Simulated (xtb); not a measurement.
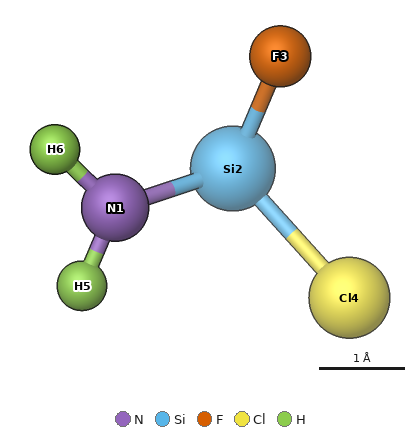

Fig. 1: The structure as given in the input (ball-and-stick view, seen at a tilt; atoms are numbered from 1 in the order of the input). Bond lengths as drawn: Cl–Si 2.06 Å, F–Si 1.60 Å, H–N 1.01 Å and N–Si 1.70 Å.

## SiNH$_{2}$ClF: geometry relaxation (part 1 of 3)

System: SiNH$_{2}$ClF, multiplicity 2.
Method: GFN2-xTB (xtb 6.7.1 later snapshot).

The geometry comes from this level: PBE0-D4/def2-TZVP.

Input (struc.xyz):
```
6
ClFH2NSi
N     -0.45350     0.75130     0.05310
Si     0.43760    -0.60110    -0.47580
F      1.95070    -0.34810    -0.03130
Cl    -0.31560    -2.25840     0.48080
H     -1.46060     0.71150     0.07340
H     -0.11640     1.68080    -0.14650
```

Run on 1 thread of Arm Neoverse V1, 24 GiB of memory available, shared host.

Launch command:
```bash
xtb struc.xyz --opt vtight -u 1 --parallel 1 > run.log 2> xtb.err
```

Log:
```
* xtb version 6.7.1
   ID    Z sym.   atoms
    1    7 N      1
    2   14 Si     2
    3    9 F      3
    4   17 Cl     4
    5    1 H      5, 6

           -------------------------------------------------
          |                Calculation Setup                |
           -------------------------------------------------

          program call               : xtb struc.xyz --opt vtight -u 1 --parallel 1
          coordinate file            : struc.xyz
          omp threads                :                     1

           -------------------------------------------------
          |                 G F N 2 - x T B                 |
           -------------------------------------------------

      * Hamiltonian:
        H0-scaling (s, p, d)           1.850000    2.230000    2.230000
        zeta-weighting                 0.500000
      * Dispersion:
        s8                             2.700000
        a1                             0.520000
        a2                             5.000000
        s9                             5.000000
      * Repulsion:
        kExp                           1.500000    1.000000
        rExp                           1.000000
      * Coulomb:
        alpha                          2.000000
        third order                    shell-resolved
        anisotropic                    true
        a3                             3.000000
        a5                             4.000000
        cn-shift                       1.200000
        cn-exp                         4.000000
        max-rad                        5.000000

          ...................................................
          :                      SETUP                      :
          :.................................................:
          :  # basis functions                  30          :
          :  # atomic orbitals                  28          :
          :  # shells                           12          :
          :  # electrons                        25          :
          :  max. iterations                   250          :
          :  Hamiltonian                  GFN2-xTB          :
          :  restarted?                      false          :
          :  GBSA solvation                  false          :
          :  PC potential                    false          :
          :  electronic temp.          300.0000000     K    :
          :  accuracy                    1.0000000          :
          :  -> integral cutoff          0.2500000E+02      :
          :  -> integral neglect         0.1000000E-07      :
          :  -> SCF convergence          0.1000000E-05 Eh   :
          :  -> wf. convergence          0.1000000E-03 e    :
          :  Broyden damping             0.4000000          :
          :  net charge                          0          :
          :  unpaired electrons                  1          :
          ...................................................

 iter      E             dE          RMSdq      gap      omega  full diag
   1    -15.0560762 -0.150561E+02  0.691E+00    3.84       0.0  T
   2    -15.0742722 -0.181960E-01  0.382E+00    4.15       1.0  T
   3    -15.0761326 -0.186039E-02  0.135E+00    4.13       1.0  T
   4    -15.0788329 -0.270025E-02  0.852E-01    4.20       1.0  T
   5    -15.0795095 -0.676651E-03  0.296E-01    4.20       1.0  T
   6    -15.0795272 -0.177336E-04  0.161E-01    4.21       1.0  T
   7    -15.0795610 -0.337416E-04  0.856E-02    4.21       1.0  T
   8    -15.0795757 -0.146872E-04  0.610E-02    4.21       1.0  T
   9    -15.0795578  0.179062E-04  0.962E-02    4.21       1.0  T
  10    -15.0795872 -0.294690E-04  0.731E-03    4.21       5.6  T
  11    -15.0795872 -0.472159E-08  0.531E-03    4.21       7.7  T
  12    -15.0795873 -0.296086E-07  0.117E-03    4.21      34.8  T
  13    -15.0795873 -0.253912E-08  0.575E-04    4.21      71.0  T
  14    -15.0795873  0.204061E-09  0.536E-04    4.21      76.1  T

   *** convergence criteria satisfied after 14 iterations ***

         #    Occupation            Energy/Eh            Energy/eV
      -------------------------------------------------------------
         1        2.0000           -1.0498191             -28.5670
       ...           ...                  ...                  ...
         7        2.0000           -0.5165797             -14.0568
         8        2.0000           -0.5087118             -13.8428
         9        2.0000           -0.4674978             -12.7213
        10        2.0000           -0.4391546             -11.9500
        11        2.0000           -0.4313820             -11.7385
        12        2.0000           -0.4273805             -11.6296
        13        1.0000           -0.3151911              -8.5768 (HOMO)
        14                         -0.1603800              -4.3642 (LUMO)
        15                         -0.1527784              -4.1573
        16                         -0.0881208              -2.3979
        17                          0.0013780               0.0375
        18                          0.0107732               0.2932
       ...                                ...                  ...
        28                          0.8884539              24.1761
      -------------------------------------------------------------
                  HL-Gap            0.1548111 Eh            4.2126 eV
             Fermi-level           -0.3045357 Eh           -8.2868 eV

 SCC (total)                   0 d,  0 h,  0 min,  0.005 sec
 SCC setup                      ...        0 min,  0.000 sec (  1.448%)
 Dispersion                     ...        0 min,  0.000 sec (  0.560%)
 classical contributions        ...        0 min,  0.000 sec (  0.121%)
 integral evaluation            ...        0 min,  0.001 sec ( 13.166%)
 iterations                     ...        0 min,  0.003 sec ( 61.516%)
 molecular gradient             ...        0 min,  0.001 sec ( 20.587%)
 printout                       ...        0 min,  0.000 sec (  2.270%)

         :::::::::::::::::::::::::::::::::::::::::::::::::::::
         ::                     SUMMARY                     ::
         :::::::::::::::::::::::::::::::::::::::::::::::::::::
         :: total energy             -15.004961429622 Eh    ::
         :: gradient norm              0.028747874247 Eh/a0 ::
         :: HOMO-LUMO gap              4.212624531350 eV    ::
         ::.................................................::
         :: SCC energy               -15.079586594994 Eh    ::
         :: -> isotropic ES            0.034581049209 Eh    ::
         :: -> anisotropic ES         -0.001563207897 Eh    ::
         :: -> anisotropic XC         -0.000224491349 Eh    ::
         :: -> dispersion             -0.003446243058 Eh    ::
         :: repulsion energy           0.074625165371 Eh    ::
         :: add. restraining           0.000000000000 Eh    ::
         :: total charge              -0.000000000000 e     ::
         :::::::::::::::::::::::::::::::::::::::::::::::::::::

      -----------------------------------------------------------
     |                   =====================                   |
     |                        A N C O P T                        |
     |                   =====================                   |
     |               Approximate Normal Coordinate               |
     |                Rational Function Optimizer                |
      -----------------------------------------------------------

          ...................................................
          :                      SETUP                      :
          :.................................................:
          :   optimization level         verytight          :
          :   max. optcycles                   200          :
          :   ANC micro-cycles                  20          :
          :   degrees of freedom                12          :
          :.................................................:
          :   RF solver                   davidson          :
          :   write xtbopt.log                true          :
          :   linear?                        false          :
          :   energy convergence         0.1000000E-06 Eh   :
          :   grad. convergence          0.2000000E-03 Eh/α :
          :   maximum RF displ.          1.0000000          :
          :   Hlow (freq-cutoff)         0.1000000E-01      :
          :   Hmax (freq-cutoff)         5.0000000          :
          :   S6 in model hess.         20.0000000          :
          ...................................................

generating ANC from exact Hessian ...
Using Lindh-Hessian (1995)
 Shifting diagonal of input Hessian by    0.0000000000000000
 Lowest  eigenvalues of input Hessian
    0.000000    0.000000    0.000000    0.000000    0.000000    0.000000
    0.010197    0.014938    0.039946    0.062927    0.103877    0.149605
    0.244577    0.332610    0.648656    1.390962    1.529933    1.756914
 Highest eigenvalues
    0.244577    0.332610    0.648656    1.390962    1.529933    1.756914

........................................................................
.............................. CYCLE    1 ..............................
........................................................................

 iter      E             dE          RMSdq      gap      omega  full diag
   1    -15.0795873 -0.150796E+02  0.225E-04    4.21       0.0  T
   2    -15.0795873 -0.108741E-09  0.941E-05    4.21     433.9  T
   3    -15.0795873 -0.465281E-10  0.541E-05    4.21     754.3  T
     SCC iter.                  ...        0 min,  0.001 sec
     gradient                   ...        0 min,  0.001 sec
 * total energy  :   -15.0049614 Eh     change       -0.7297096E-09 Eh
   gradient norm :     0.0287464 Eh/α   predicted     0.0000000E+00 (-100.00%)
   displ. norm   :     0.1764493 α      lambda       -0.1608460E-02
   maximum displ.:     0.1082472 α      in ANC's #2, #3, #1, ...

........................................................................
.............................. CYCLE    2 ..............................
........................................................................

 iter      E             dE          RMSdq      gap      omega  full diag
   1    -15.0796716 -0.150797E+02  0.567E-01    4.20       0.0  T
   2    -15.0797073 -0.357181E-04  0.347E-01    4.20       1.0  T
   3    -15.0797203 -0.130406E-04  0.116E-01    4.21       1.0  T
   4    -15.0797259 -0.555362E-05  0.482E-02    4.21       1.0  T
   5    -15.0797274 -0.155535E-05  0.412E-02    4.21       1.0  T
   6    -15.0797312 -0.375074E-05  0.201E-02    4.20       2.0  T
   7    -15.0797317 -0.516393E-06  0.137E-02    4.20       3.0  T
   8    -15.0797320 -0.325853E-06  0.447E-03    4.20       9.1  T
   9    -15.0797321 -0.406334E-07  0.242E-03    4.20      16.9  T
  10    -15.0797321 -0.126674E-07  0.104E-03    4.20      39.4  T
  11    -15.0797321 -0.233216E-08  0.277E-04    4.20     147.6  T
  12    -15.0797321 -0.262013E-10  0.759E-05    4.20     537.7  T
     SCC iter.                  ...        0 min,  0.002 sec
     gradient                   ...        0 min,  0.001 sec
 * total energy  :   -15.0058567 Eh     change       -0.8952630E-03 Eh
   gradient norm :     0.0144233 Eh/α   predicted    -0.8292705E-03 (  -7.37%)
   displ. norm   :     0.1835818 α      lambda       -0.7037026E-03
   maximum displ.:     0.1566639 α      in ANC's #1, #2, #4, ...

........................................................................
.............................. CYCLE    3 ..............................
........................................................................

 iter      E             dE          RMSdq      gap      omega  full diag
   1    -15.0793587 -0.150794E+02  0.570E-01    4.10       0.0  T
   2    -15.0793974 -0.387335E-04  0.327E-01    4.10       1.0  T
   3    -15.0794008 -0.341432E-05  0.108E-01    4.11       1.0  T
   4    -15.0794006  0.196177E-06  0.249E-02    4.11       1.6  T
   5    -15.0794027 -0.209747E-05  0.171E-02    4.11       2.4  T
   6    -15.0794031 -0.327913E-06  0.102E-02    4.11       4.0  T
   7    -15.0794032 -0.111078E-06  0.444E-03    4.11       9.2  T
   8    -15.0794032 -0.383035E-07  0.115E-03    4.11      35.6  T
   9    -15.0794032 -0.104292E-08  0.342E-04    4.11     119.5  T
  10    -15.0794032 -0.887503E-10  0.238E-04    4.11     171.6  T
     SCC iter.                  ...        0 min,  0.002 sec
     gradient                   ...        0 min,  0.001 sec
 * total energy  :   -15.0061677 Eh     change       -0.3110073E-03 Eh
   gradient norm :     0.0058335 Eh/α   predicted    -0.3637079E-03 (  16.95%)
   displ. norm   :     0.0492998 α      lambda       -0.1288707E-03
   maximum displ.:     0.0311487 α      in ANC's #3, #1, #4, ...

........................................................................
.............................. CYCLE    4 ..............................
........................................................................
```

Timing: the xtb run behind this (6 atoms in its input) took 0.07 s on one thread of Arm Neoverse V1. The machine was shared with other jobs, which can slow a run.
